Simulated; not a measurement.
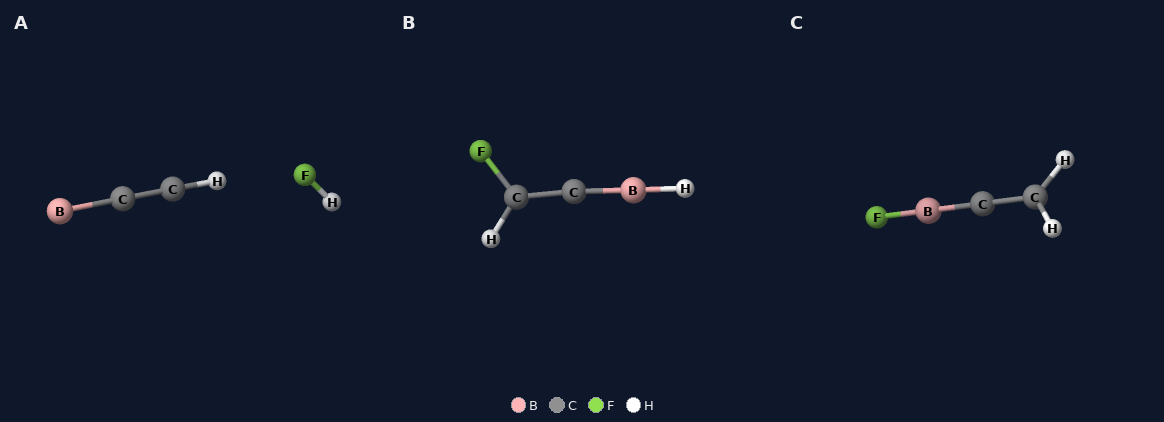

3 stationary structures of one formula. Geometries: PBE0-D4/def2-TZVP. Electronic energies: RHF-CCSD(T) (frozen core)/def2-TZVPP, without zero-point energy. No frequency run is at hand to confirm each as a minimum.

Rank them by energy, lowest first.

Answer. C is lowest; B lies 144.3 kJ/mol above it (Cs), A lies 321.2 kJ/mol above it.

Cost: 3 timed runs behind this (CCSD(T)/def2-TZVPP; inputs of 6 atoms) needed 19 to 20 s of wall time each, on 2 threads of Arm Neoverse V1. The hosts were shared, and the program was a development build.
